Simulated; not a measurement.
In doubt: masses and optical values from hybrid runs of this build are listed as unsure (in some of the runs), which bears on the screening that GW takes from such a start.

Two G0W0 runs on In2S3 (alpha (ferroelectric) quintuple layer).

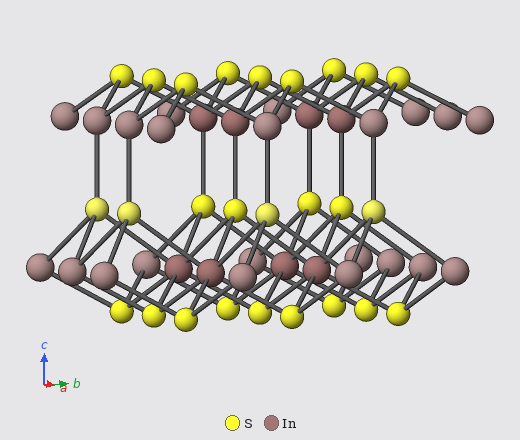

The structure (sulfur yellow, indium brown). 2×2×1 cells are drawn. Some periodic images of atoms are drawn too.

The cell holds 5 atoms: 3 S and 2 In. Cell: a = 3.928 Å, b = 3.928 Å, c = 36.000 Å, α = 90.0°, β = 90.0°, γ = 120.0°. Vacuum lies along c.

```xyz
5
Lattice="3.9281 0.0000 0.0000 -1.9640 3.4018 0.0000 0.0000 0.0000 36.0000" Properties=species:S:1:pos:R:3
S     0.0000    0.0000   21.1940
In    0.0000    2.2679   20.0487
S     0.0000    2.2679   17.6384
In    1.9640    1.1339   16.0113
S     0.0000    0.0000   14.8060
```

The structure was relaxed with PBE. The runs that relaxed it are not among those shown. PAW set soft_2, made with PBE.

The first (start PBE, 3×3×1 mesh, 266 empty bands, screening to 39 eV; 8 threads of Intel Xeon 6975P-C (Granite Rapids), shared host) gave, on its mesh: starting gap 1.23 eV, G0W0 gap 2.03 eV, mean of 1 + 4πα/V (set by the cell height) 2.65, 15 s.

Question: The second changes start from PBE to HSE06 and mesh from 3×3×1 to 6×6×1. What does it give?

It gave: starting gap 1.97 eV, G0W0 gap 2.73 eV, mean of 1 + 4πα/V (set by the cell height) 1.81, 4.8 min. The G0W0 gap moves by +0.71 eV, +0.74 eV from the start and −0.03 eV from the correction. Σc changes by −0.54 eV at the valence top and +0.31 eV at the conduction bottom, and Σx − Vxc between them by −0.88 eV.

Limits: not at the basis limit; coarse mesh for a sheet; no spin-orbit coupling.

[Paths, hosts, dates, memory and timing lines, banners, echoed tables and standing remarks are left out of the program output.]

[Logs are printed without paths, hosts, clocks, repeated set-up lines and the standing remarks that a program may print on its own settings, such as how far it seeks lower states.]

[Runs of the session that timed out or met a known fault of the program may be left out.]

[Cells called generated may have been cut or substituted from an entry of the Crystallography Open Database or the Materials Project.]

[Hosts, paths, dates, database ids (printed as entryN), source tags and the programs' standing remarks are cut or masked in the printed files.]
